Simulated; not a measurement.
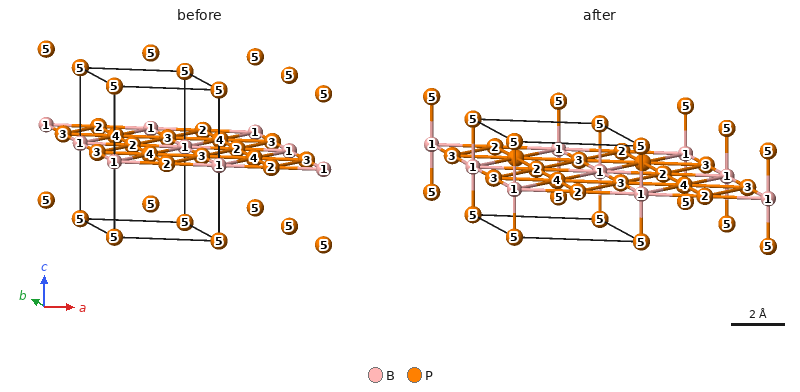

The structure of a crystal of BP4 (a generated structure, set up in P6/mmm) (coarse preliminary run) before (left) and after (right) a relaxation, at one scale.

Style: ball-and-stick. Shown: the cell of the calculation, repeated 2 × 2 × 1 with one cell outlined, slightly off an axis.

Computed with an electronic-structure code, DFT PBE, scalar-relativistic, plane waves, PAW. (plane-wave cutoff 420 eV; k-point mesh 6 × 6 × 4; occupations gaussian; smearing width 0.1 eV; no spin polarisation; cell and atoms relaxed; force threshold 0.04 eV/Å; at most 70 steps)

Question: What changed between the two?

Answer: The energy falls by 1085 meV per atom in 11 accepted moves (14 points after the start). All forces vanish by symmetry, so only the cell relaxes. Pressure: 23.40 GPa at the start and 0.19 GPa at the end. The line search rejected the trial step at point 10 of the run, counted from 0. At 2 points the geometry stayed and the basis and grid were re-selected for the new cell (energy shift of 17.5 meV per atom at most each time). No atom moves by more than 0.005 Å relative to the cell. The volume changes by −6.7 %, with a = b 4.083 → 4.957 Å (+21.4 %), c 5.881 → 3.723 Å (−36.7 %). Near-neighbour distances that change, for instance: B1–P5 2.941 → 1.862 Å, B1–P2 2.042 → 2.479 Å, P2–P3 2.042 → 2.479 Å. New near contacts form, among them: B1–P5 (2.94 → 1.86 Å). The space group stays P6/mmm (No. 191). Cost: 32 s on 1 thread of Arm Neoverse V2 (shared host), peak memory 0.33 GiB.

Limits of the set-up: without a dispersion correction the spacing of layers or molecules that only dispersion holds together is unreliable.
